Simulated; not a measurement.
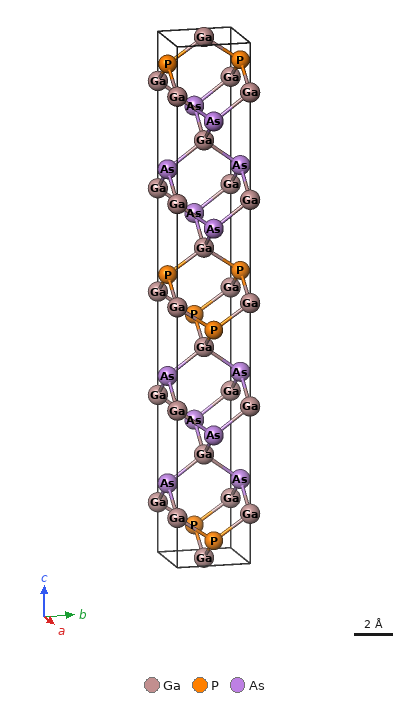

*The starting structure (ball-and-stick view of the cell 2 times as large as that of the calculation, set on its symmetry axes, seen slightly off an axis). An atom can appear more than once, as a periodic image.*

Near neighbours in the periodic cell (some may lie outside the picture): Ga has 4 As at 2.47 Å; Ga has 2 As at 2.47 Å and 2 P at 2.41 Å; Ga has 4 P at 2.41 Å; P has 4 Ga at 2.41 Å; As has 4 Ga at 2.47 Å.

# Ga5As3P2: geometry relaxation (part 1 of 2)

System: Ga5As3P2 (10 atoms in the cell).
Method: DFT PBE, scalar-relativistic, plane waves, PAW, no spin polarisation.

The structure was made by a generator, so it may or may not be a known phase.

### Input
```yaml
crystal:
  lattice:
    - [-1.9959628, 1.9959628, 14.1342286]
    - [1.9959628, -1.9959628, 14.1342286]
    - [1.9959628, 1.9959628, -14.1342286]
  atoms:
    - { symbol: Ga, position: [0.698447, 0.698447, 0.0] }
    - { symbol: Ga, position: [0.301553, 0.301553, 0.0] }
    - { symbol: Ga, position: [0.90452, 0.90452, 0.0] }
    - { symbol: Ga, position: [0.5, 0.5, 0.0] }
    - { symbol: Ga, position: [0.09548, 0.09548, 0.0] }
    - { symbol: P, position: [0.952248, 0.452248, 0.5] }
    - { symbol: P, position: [0.547752, 0.047752, 0.5] }
    - { symbol: As, position: [0.353004, 0.853004, 0.5] }
    - { symbol: As, position: [0.146996, 0.646996, 0.5] }
    - { symbol: As, position: [0.75, 0.25, 0.5] }
basis:
  ecutwfc: 420
kpoints:
  mp_grid: { grid: [10, 10, 10] }
hamiltonian:
  xc: pbe
scf:
  occupations: { method: fixed }
output:
  forces: true
  stress: true
  eigenvalues: true
relax:
  adjacent_minimum: "off"
  f_tol: 0.001
  max_steps: 60
  cell: { stress_tol: 0.01 }
```

Launched with:
```bash
dft run input.yaml --threads 4 --pin off --max-ram 8192MiB --backend cpu --events-out ev --progress --plain --runs-dir out
```

### What the program printed
```
basis.fft_grid_basis auto: the FFT boxes are laid along the combinations [[1, 0, 1], [0, 1, 1], [0, 0, 1]] of the cell's own vectors, 3.992, 3.992 and 14.413 Å long. The dense box has 27×27×100 points. Along the cell's own vectors, as sized, it would have 100×100×100, 13.72 times as many. Of the 8 symmetry operations that the crystal satisfies within crystal.symmetry.tolerance (time reversal apart; of a slab, those that keep its plane) the dense box along the cell's own vectors carries 8, and the one as laid loses 6 of those. basis.fft_grid_basis: typed keeps the cell's own vectors: state it where this run's energies or levels are differenced outside the engine with another run's, or held beside a run that keeps those vectors.
Engine: dft, x86_64-unknown-linux-gnu
Pseudopotentials: kind: paw
Pseudopotential: Ga, paw, valence charge 13, recommended cutoff 420 eV (normal), Ga.paw
Pseudopotential: P, paw, valence charge 5, recommended cutoff 420 eV (normal), P.paw
Pseudopotential: As, paw, valence charge 15, recommended cutoff 420 eV (normal), As.paw
Functional definition: PBE
  parameter kappa = 0.804
  parameter beta = 0.06672455060314922
  exchange = pbe_x(kappa = kappa, mu = beta*pi^2/3)
  correlation = pbe_c(beta = beta)
Crystal: 10 atoms, lattice volume = 225.236 Å³
Basis set: ecut = 420 eV, 4435 PW (Γ), FFT grids on a1+a3, a2+a3, a3, exchange–correlation on 54×54×200 points (8 copies of the dense FFT grid, shifted against one another)
Bands: 72, of which v1, the nominal top of the filled ones, is band 60 counted from 1 (59 counted from 0)
Symmetry: 8 space group operations
Space group: I-4m2 (ITA 119), of the structure as read, at distance tolerance 6.1e-5 Å
k-points: 102 of 1000 (time reversal used)
Non-local potential: Ga, projectors of the file, l = 0: 2, l = 1: 2, l = 2: 3, l = 3: 1
Non-local potential: P, projectors of the file, l = 0: 2, l = 1: 2, l = 2: 2
Non-local potential: As, projectors of the file, l = 0: 2, l = 1: 2, l = 2: 3, l = 3: 1
PAW form: soft (Blöchl's): semilocal exchange-correlation on the pseudo side does not see the compensation charge
PAW one-centre angular grid: Ga, 590 points (default); XC on 64 Gauss nodes
PAW one-centre angular grid: P, 110 points (default); XC on 64 Gauss nodes
PAW one-centre angular grid: As, 590 points (default); XC on 64 Gauss nodes
Initial density: superposition of atomic densities (neutral atoms: chi_scale 0, normalization atom), corrected by the library's trained network
Initial wavefunctions: pseudopotential atomic-orbital guess
Functional: x = pbe(κ = 0.804, μ = 0.2195149727645171), c = pbe(β = 0.06672455060314922)
SCF iter   1: F=—  HF=-34998.630330 eV  |F-HF|=—  |Δ(HF+E_count)|=         —  Δρ=1.67e-3  dr2=1.11e-2  ethr=1.77e-3  ⟨swp⟩=5.1  Hψ=23623  notcnv=0  defer=875
preconditioner: auto → Resta (q_TF=auto, 2.456 Å⁻¹)  ε∞=3.8  [insulator: Δε(μ)=0.649 eV  Ē_g=14.046 eV  n_scr=62 (ndim 8)  ℏωp=23.5 eV  f_vac=0.061  ε∞_Penn≈3.8]
SCF iter   2: F=—  HF=-34998.621836 eV  |F-HF|=—  |Δ(HF+E_count)|=   8.49e-3  Δρ=1.02e-3  dr2=3.27e-3  ethr=9.23e-6  ⟨swp⟩=2.6  Hψ=13514  notcnv=0  defer=1019
SCF iter   3: F=—  HF=-34998.621544 eV  |F-HF|=—  |Δ(HF+E_count)|=   2.93e-4  Δρ=4.59e-4  dr2=8.63e-4  ethr=2.72e-6  ⟨swp⟩=2.0  Hψ=11523  notcnv=0  defer=1019
SCF iter   4: F=—  HF=-34998.621663 eV  |F-HF|=—  |Δ(HF+E_count)|=   1.20e-4  Δρ=1.75e-4  dr2=9.99e-5  ethr=7.20e-7  ⟨swp⟩=2.0  Hψ=8934  notcnv=0  defer=1008
SCF iter   5: F=—  HF=-34998.621849 eV  |F-HF|=—  |Δ(HF+E_count)|=   1.86e-4  Δρ=4.64e-5  dr2=6.84e-6  ethr=8.32e-8  ⟨swp⟩=2.0  Hψ=11377  notcnv=0  defer=904
SCF iter   6: F=—  HF=-34998.621860 eV  |F-HF|=—  |Δ(HF+E_count)|=   1.07e-5  Δρ=1.73e-5  dr2=1.12e-6  ethr=5.70e-9  ⟨swp⟩=2.6  Hψ=13028  notcnv=0  defer=938
SCF iter   7: F=—  HF=-34998.621860 eV  |F-HF|=—  |Δ(HF+E_count)|=   2.08e-7  Δρ=5.91e-6  dr2=1.67e-7  ethr=9.31e-10  ⟨swp⟩=2.3  Hψ=12900  notcnv=0  defer=965
SCF iter   8: F=-34998.621860 eV  HF=-34998.621860 eV  |F-HF|=1.98e-8  |Δ(HF+E_count)|=   1.35e-7  Δρ=2.14e-6  dr2=4.01e-8  ethr=8.33e-11  ⟨swp⟩=13.2  Hψ=38125  notcnv=0
SCF 1 converged in 8 iterations: F = -34998.621860 eV  dr2 = 4.01e-8
  greatest PAW one-centre occupation: 0.999 electrons in one spin orbital (limit 2), on the As atom at site 9 (counted from 0), in its partial waves of l = 2
relax step   1: F+E_penalty+E_count = -34998.62186035 eV  Δ(F+E_penalty+E_count) = +0.000e0 eV  max|allowed force component| = 9.577e-4 eV/Å  Δτ_max = 0.0000 Å  P = +0.000 GPa  Ω = 225.236 Å³  (8 SCF iters, dr2 threshold 1.00e-7 eV, accepted)
Crystal: 10 atoms, lattice volume = 225.235 Å³
Initial density: handed on by an earlier stage of this run
Initial wavefunctions: those handed on with the density
iter 1 solved again at ethr=4.81e-9 eV; its pass at ethr=3.10e-3 eV (dr2=5.77e-6 eV) is discarded
SCF iter   1: F=—  HF=-34998.621878 eV  |F-HF|=—  |Δ(HF+E_count)|=         —  Δρ=5.54e-5  dr2=4.98e-6  ethr=4.81e-9  ⟨swp⟩=3.1  Hψ=27763  notcnv=0  defer=621
preconditioner: auto → Resta (q_TF=auto, 2.456 Å⁻¹)  ε∞=3.8  [insulator: Δε(μ)=0.658 eV  Ē_g=14.030 eV  n_scr=62 (ndim 8)  ℏωp=23.5 eV  f_vac=0.051  ε∞_Penn≈3.8]
SCF iter   2: F=—  HF=-34998.621885 eV  |F-HF|=—  |Δ(HF+E_count)|=   7.35e-6  Δρ=3.32e-5  dr2=1.85e-6  ethr=4.15e-9  ⟨swp⟩=1.1  Hψ=6743  notcnv=0  defer=621
SCF iter   3: F=—  HF=-34998.621885 eV  |F-HF|=—  |Δ(HF+E_count)|=   3.41e-7  Δρ=5.83e-6  dr2=4.00e-7  ethr=1.54e-9  ⟨swp⟩=2.0  Hψ=8687  notcnv=0  defer=621
SCF iter   4: F=—  HF=-34998.621885 eV  |F-HF|=—  |Δ(HF+E_count)|=   6.19e-8  Δρ=2.37e-6  dr2=6.67e-9  ethr=3.33e-10  ⟨swp⟩=2.0  Hψ=11351  notcnv=0  defer=621
SCF iter   5: F=-34998.621885 eV  HF=-34998.621885 eV  |F-HF|=2.11e-10  |Δ(HF+E_count)|=   8.24e-9  Δρ=8.96e-7  dr2=1.18e-9  ethr=3.45e-12  ⟨swp⟩=10.1  Hψ=37819  notcnv=0
SCF 2 converged in 5 iterations: F = -34998.621885 eV  dr2 = 1.18e-9
relax step   2: F+E_penalty+E_count = -34998.62188534 eV  Δ(F+E_penalty+E_count) = -2.499e-5 eV  max|allowed force component| = 1.948e-4 eV/Å  Δτ_max = 0.0002 Å  P = +0.001 GPa  Ω = 225.235 Å³  energy of the carried Pulay correction = +2.894e-7 eV  (5 SCF iters, dr2 threshold 4.14e-9 eV, accepted)
iter 1 solved again at ethr=3.25e-10 eV; its pass at ethr=3.10e-3 eV (dr2=3.90e-7 eV) is discarded
SCF iter   1: F=—  HF=-34998.621881 eV  |F-HF|=—  |Δ(HF+E_count)|=         —  Δρ=1.42e-5  dr2=3.24e-7  ethr=3.25e-10  ⟨swp⟩=3.1  Hψ=27771  notcnv=0  defer=18
SCF iter   2: F=—  HF=-34998.621889 eV  |F-HF|=—  |Δ(HF+E_count)|=   7.16e-6  Δρ=8.54e-6  dr2=1.21e-7  ethr=2.70e-10  ⟨swp⟩=1.1  Hψ=6745  notcnv=0  defer=18
SCF iter   3: F=—  HF=-34998.621889 eV  |F-HF|=—  |Δ(HF+E_count)|=   1.72e-8  Δρ=1.12e-6  dr2=1.38e-8  ethr=1.01e-10  ⟨swp⟩=2.0  Hψ=8677  notcnv=0  defer=18
SCF iter   4: F=-34998.621889 eV  HF=-34998.621889 eV  |F-HF|=4.07e-10  |Δ(HF+E_count)|=   1.60e-9  Δρ=5.44e-7  dr2=3.45e-10  ethr=1.00e-12  ⟨swp⟩=7.5  Hψ=40757  notcnv=0
SCF 3 converged in 4 iterations: F = -34998.621889 eV  dr2 = 3.45e-10
relax step   3: F+E_penalty+E_count = -34998.62188852 eV  Δ(F+E_penalty+E_count) = -3.186e-6 eV  max|allowed force component| = 3.049e-5 eV/Å  Δτ_max = 0.0000 Å  P = +0.000 GPa  Ω = 225.236 Å³  energy of the carried Pulay correction = -1.139e-7 eV  (4 SCF iters, dr2 threshold 5.97e-10 eV, accepted)
Initial wavefunctions: pseudopotential atomic-orbital guess (no wavefunctions were taken with the density)
iter 1 solved again at ethr=3.82e-7 eV; its pass at ethr=3.10e-3 eV (dr2=4.58e-4 eV) is discarded
SCF iter   1: F=—  HF=-34998.621512 eV  |F-HF|=—  |Δ(HF+E_count)|=         —  Δρ=7.19e-5  dr2=2.46e-7  ethr=3.82e-7  ⟨swp⟩=3.0  Hψ=39522  notcnv=0  defer=1017
eigensolver tolerance schedule: the retry pair's looser diagonalisation over-reported the residual by 1860.62 of it (diagonalisation noise at 0.30 of the residual, at the tolerance the schedule requests for it); recorded, not acted on — ethr = c·dr2/N_el stays at c = 1.0e-1
preconditioner: auto → Resta (q_TF=auto, 2.456 Å⁻¹)  ε∞=3.8  [insulator: Δε(μ)=0.658 eV  Ē_g=14.037 eV  n_scr=62 (ndim 8)  ℏωp=23.5 eV  f_vac=0.051  ε∞_Penn≈3.8]
SCF iter   2: F=—  HF=-34998.621818 eV  |F-HF|=—  |Δ(HF+E_count)|=   3.06e-4  Δρ=3.63e-5  dr2=6.63e-8  ethr=2.05e-10  ⟨swp⟩=3.0  Hψ=17426  notcnv=0  defer=892
SCF iter   3: F=—  HF=-34998.621886 eV  |F-HF|=—  |Δ(HF+E_count)|=   6.83e-5  Δρ=7.49e-6  dr2=1.15e-8  ethr=5.53e-11  ⟨swp⟩=2.0  Hψ=11318  notcnv=0  defer=892
SCF iter   4: F=—  HF=-34998.621889 eV  |F-HF|=—  |Δ(HF+E_count)|=   2.66e-6  Δρ=6.77e-7  dr2=6.25e-10  ethr=9.61e-12  ⟨swp⟩=2.0  Hψ=11314  notcnv=0  defer=892
SCF iter   5: F=—  HF=-34998.621889 eV  |F-HF|=—  |Δ(HF+E_count)|=   1.96e-9  Δρ=1.14e-7  dr2=3.18e-11  ethr=1.00e-12  ⟨swp⟩=2.0  Hψ=11011  notcnv=0  defer=892
SCF iter   6: F=—  HF=-34998.621889 eV  |F-HF|=—  |Δ(HF+E_count)|=  1.46e-11  Δρ=3.50e-8  dr2=8.78e-12  ethr=1.00e-12  ⟨swp⟩=15.1  Hψ=45906  notcnv=0
SCF iter   7: F=-34998.621889 eV  HF=-34998.621889 eV  |F-HF|=1.46e-11  |Δ(HF+E_count)|=  7.28e-12  Δρ=3.28e-8  dr2=1.24e-12  ethr=1.00e-12  ⟨swp⟩=5.0  Hψ=27616  notcnv=0
SCF 4 converged in 7 iterations: F = -34998.621889 eV  dr2 = 1.24e-12
relax step   4: F+E_penalty+E_count = -34998.62188912 eV  Δ(F+E_penalty+E_count) = -5.915e-7 eV  max|allowed force component| = 3.058e-5 eV/Å  Δτ_max = 0.0000 Å  P = +0.000 GPa  Ω = 225.236 Å³  stress off target by 2.33e-4 GPa  SCF on the basis re-selected at this cell (its energy is not comparable with the rows above)  (7 SCF iters)
```

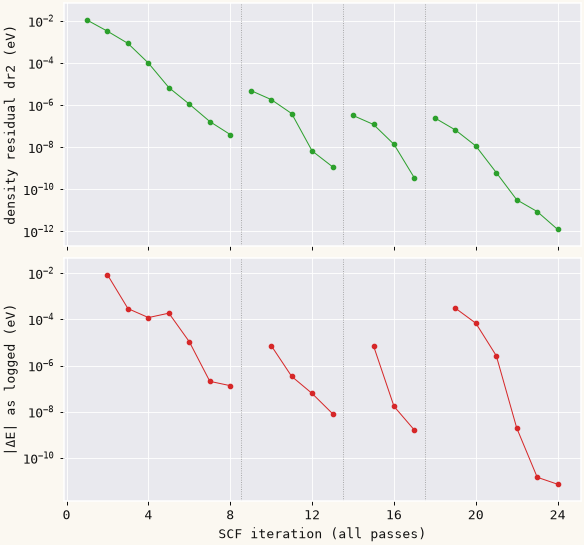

*Convergence of the self-consistent field: density residual dr2 and size of the energy change against the SCF iteration. The dotted lines part the SCF passes of the relaxation: geometry steps, rejected trials and re-solves on a re-selected basis.*

The passes take 8, 5, 4 and 7 iterations.

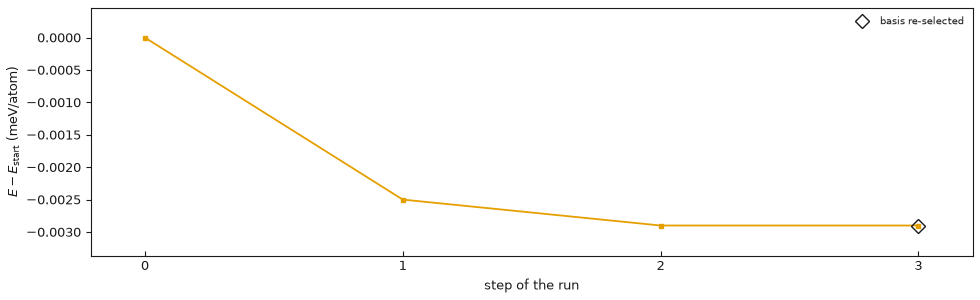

*Progress of the relaxation, step by step (the first geometry is step 0 here and step 1 in the log).*

The energy falls by next to nothing (0.0 meV per atom) in 2 geometry steps. Largest force component: 0.00096 eV/Å at the start, under 0.0001 eV/Å at the end. Pressure: 0.00 GPa at the start and 0.00 GPa at the end. No atom moves by more than 0.005 Å relative to the cell. The space group stays I-4m2 (No. 119). A last SCF at the same geometry on a re-selected plane-wave basis shifts the energy by next to nothing (0.0 meV per atom).

```
basis re-selected at this cell: Δ(F+E_penalty+E_count) = -5.915e-7 eV, ΔP = -0.000 GPa vs the last step (what re-selecting the basis moved, of the pressure what is left beyond the Pulay correction that the steps carried, after the strain that the cell walked since its last selection, with what the two solves' SCF thresholds leave and, on support functions, any second-order correction that the steps lacked; it is no measure of the basis error at this ecutwfc). This SCF's stress stands 2.33e-4 GPa from its target on what of the cell is left free (relax.cell.stress_tol is 1.00e-2 GPa) and its largest allowed force component is 3.06e-5 eV/Å (relax.f_tol is 1.00e-3 eV/Å): within both
SCF converged after 7 iterations
Free energy (F): -34998.621889 eV
Harris-Foulkes:  -34998.621889 eV  (|F-HF|=1.46e-11)
Internal energy: -34998.621889 eV  (E = F + TS)
E sigma→0 (E₀):  -34998.621889 eV
Fermi energy:    7.300253 eV
--- Per-component energies (eV) ---
  E_band       = -1110.838459
  E_kinetic    = 1025.101766
  E_local      = -17872.352177  (includes V_loc(G=0)·N_el)
  E_nonlocal   = 180.273783
  E_hartree    = 8790.621329
  E_xc         = -704.009863
  E_vxc        = -646.586302  (∫ρ·V_xc dr)
  E_paw        = -16590.472005  (= ΣΔE_a)
  E_vpaw       = -1378.517470  (= ΣTr[D̂ρ^β])
  E_aug_tail   = -0.000584  (compensation charges beyond the density's cutoff)
  E_ewald      = -9827.784139
  E_smearing   = -0.000000  (= −TS)
  E_closure    = -0.000000  (closes the sum)
  Σ components = -34998.621889   (vs F -34998.621889, Δ=0.00e0)
```

Cost: the PBE cell relaxation behind this (10 atoms in its input) took 2.2 min on 4 threads of Intel Xeon Platinum 8375C (Ice Lake), with a peak memory of 1.5 GiB. The host was shared with other jobs. The program was a development build.
